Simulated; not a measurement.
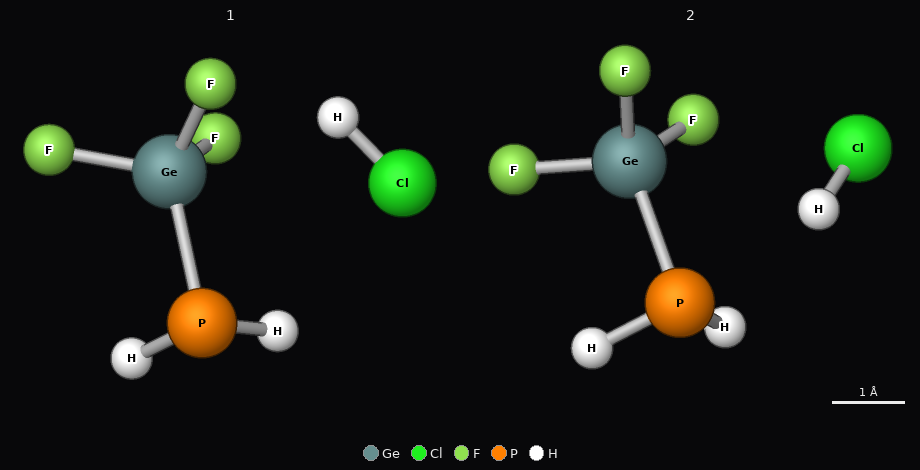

Two geometries of GePH3ClF3, drawn at one scale. One is the start of a relaxation, the other its converged end. Style: ball-and-stick. Shown at a tilt.

The calculation used RKS PBE0/def2-SVP. Settings: no spin polarisation; force threshold 0.03 eV/Å; at most 50 steps.

Which one is relaxed?

Structure 1 is the relaxed one. The run was meant to prepare an end point of a later path (reaction) calculation, from a guessed geometry; whether the relaxed structure still is that end point isn't judged here. The largest move after the best rigid fit is that of an H atom, 1.35 Å. Largest moves by element: H 1.35 Å, Cl 0.68 Å, F 0.67 Å, P 0.39 Å, Ge 0.15 Å. Among the contacts that change: Cl–Ge 3.422 → 3.643 Å, Cl–H 1.332 → 1.295 Å, F–Ge 1.717 → 1.739 Å, Ge–P 2.278 → 2.288 Å. Among the angles between lasting bonds that change: F–Ge–F 106.9° → 103.5°, Ge–P–H 92.0° → 89.4°. Among other motions, groups turn about Ge–P by about 40°. Over 19 accepted moves (22 points after the start) the energy falls by 0.203 eV. The largest force component goes from 1.1 to 0.016 eV/Å. The line search rejected the trial steps at points 3, 7, 20 of the run, counted from 0. Cost: 61 s on 4 threads of Arm Neoverse V1, with other jobs on the host, peak memory 0.36 GiB.

Limits of the set-up: the start holds two separate molecules, 2.6 Å apart at their closest, whose relative position is a soft coordinate and is computed without a dispersion correction.
